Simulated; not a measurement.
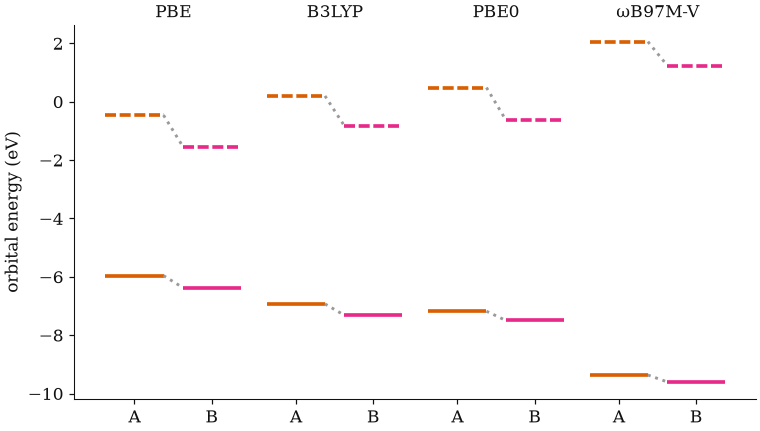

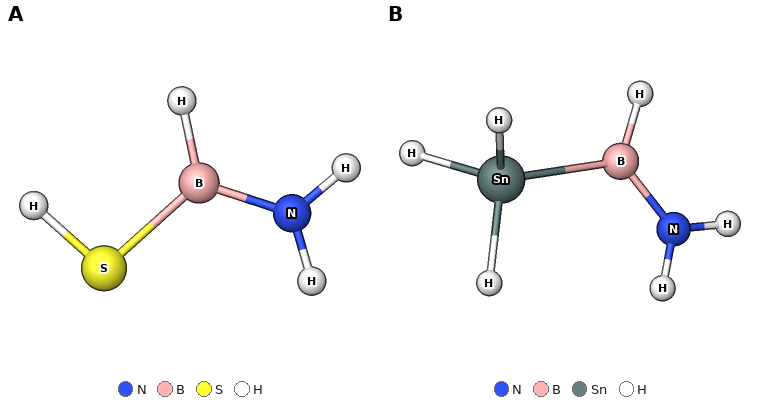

One change: A, BNH₄S (SMILES NBS), becomes B, BSnNH₆ (SMILES N[BH][SnH3]). SH on B is replaced by SnH₃. HOMO (solid) and LUMO (dashed) computed in def2-TZVPP at PBE0-D4/def2-TZVP geometries, both minima by their frequencies, gas phase. Empty levels above zero depend strongly on the basis.

**What does the change do to HOMO and LUMO?**

PBE: the HOMO falls by 0.41 eV, the LUMO falls by 1.08 eV, and the separation goes from 5.50 to 4.83 eV. B3LYP: the HOMO falls by 0.39 eV, the LUMO falls by 1.03 eV, and the separation goes from 7.13 to 6.49 eV. PBE0: the HOMO falls by 0.32 eV, the LUMO falls by 1.11 eV, and the separation goes from 7.67 to 6.87 eV. ωB97M-V: the HOMO falls by 0.24 eV, the LUMO falls by 0.82 eV, and the separation goes from 11.42 to 10.84 eV.

**Do the functionals agree on the effect?**

They agree on the direction for both levels; the HOMO shift lies between −0.41 and −0.24 eV and the LUMO shift between −1.11 and −0.82 eV, while the separations themselves differ by up to 6.0 eV between functionals.

Caveats: core potentials past krypton; spin-orbit coupling is left out, and with Sn it can shift these values.
